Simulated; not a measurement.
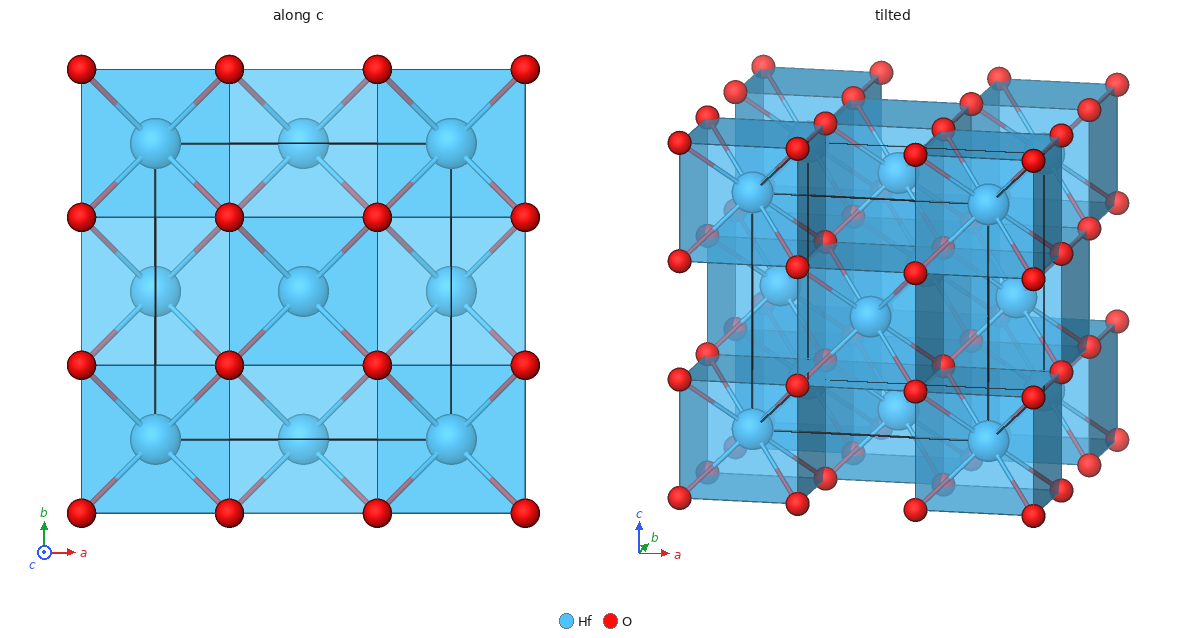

Structure drawing (polyhedral), viewed along the c axis and slightly off an axis. The frame is the conventional unit cell; atoms at its boundary are shown with their periodic copies. Some atoms of the next cells are drawn as well.

HfO2, space group Fm-3m (No. 225), a = 5.06 Å, b = 5.06 Å, c = 5.06 Å, α = 90.00°, β = 90.00°, γ = 90.00°.

Method used: unnamed code, DFT, LC-wPBE, plane waves, PAW. It ran with a kinetic-energy cutoff of 420 eV, k-points about 0.36 Å⁻¹ apart, no spin polarisation.

What does the calculation say: metal or gapped?

Answer. An insulator at this level, with a gap of 10.89 eV, direct.

State the hydrostatic pressure.

Answer. The computed pressure is -1.0 GPa (stretched: it would shrink).

It goes back to a structure type filled with these elements by a generator (whether the compound takes this form wasn't checked). Earlier steps of the study may have refined or changed the cell and positions. A calculation with the program used it as input.

The LC-wPBE single point behind this (3 atoms in its input) took 16 s on 4 threads of Arm Neoverse V1, with a peak memory of 1.3 GiB. Command: `dft run input.yaml --threads 4 --pin off --max-ram 7372MiB --backend cpu --events-out ev --progress --plain --runs-dir out`. The host was shared, and the program was a development build.
